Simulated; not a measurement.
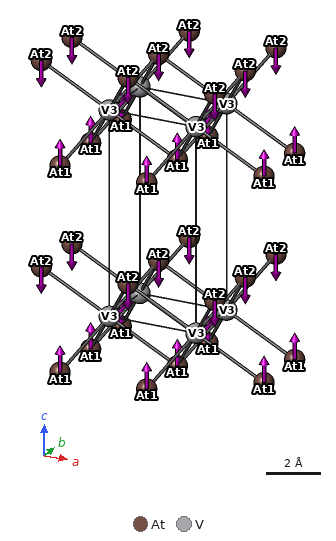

A relaxation of a crystal of VAt2 (built on the VI2-type type) (coarse preliminary run). The starting structure is drawn; purple arrows show the displacements (the part carried along by the change of the cell is left out), 2 times their true length.

The picture is a ball-and-stick view of the cell of the calculation, seen slightly off an axis.

The calculation used DFT PBEsol, scalar-relativistic, plane waves, PAW.

Input
```yaml
crystal:
  lattice:
    - [4.5708599398, 0.0, 0.0]
    - [-2.2854299699, 3.9584808251, 0.0]
    - [0.0, 0.0, 7.9052762532]
  atoms:
    - { symbol: At, position: [0.6666666667, 0.3333333333, 0.7768433] }
    - { symbol: At, position: [0.3333333333, 0.6666666667, 0.2231567] }
    - { symbol: V, position: [0.0, 0.0, 0.0], spin: 3.19 }
basis:
  ecutwfc: 600
  ecutrho_ratio: 5
kpoints:
  mp_grid: { grid: [6, 6, 4] }
hamiltonian:
  xc: pbesol
scf:
  occupations: { method: gaussian, width: 0.05 }
  lower_state_search: "off"
output:
  forces: true
  stress: true
  eigenvalues: true
  populations: true
magnetization:
  spin_polarized: true
relax:
  f_tol: 0.04
  max_steps: 40
  cell: { stress_tol: 0.4, fix: [volume] }
checkpoint:
  read: start.run
  write: ck
  compress: false
  write_wavefunctions: false
  write_every: 100000
```

Launched with:
```bash
dft run input.yaml --threads 4 --pin off --max-ram 4096MiB --backend cpu --events-out ev --progress --plain --runs-dir out
```

Atoms of which element are displaced furthest, and by how much?

Answer. Astatine: up to 0.52 Å, against 0.00 Å for vanadium.

Describe the change and its energy.

Answer. The energy falls by 0.717 eV per cell of the calculation in 7 accepted moves (9 points after the start). The largest force component goes from 1.1 to 0.0044 eV/Å. Pressure: −5.15 GPa at the start and −0.07 GPa at the end. The SCF was repeated twice at an unchanged geometry on a basis and grid sized afresh for the cell, which shifted the energy by 43.5 meV per cell of the calculation at most. The largest moves relative to the cell, 0.52 Å, are those of At1 and At2. At1 goes along +c. V stays in place. The drawn cell changes at constant volume: a = b 4.571 → 4.157 Å (−9.0 %), c 7.905 → 9.556 Å (+20.9 %). Some distances before and after: At1–V3 3.174 → 2.889 Å. The space group stays P-3m1 (No. 164).

Limits of the set-up: the cutoff lies below the recommended one.

Run time: the PBEsol fixed-volume relaxation behind this (3 atoms in its input) took 57 s of wall time on 4 threads (processor not recorded). The program was a development build.
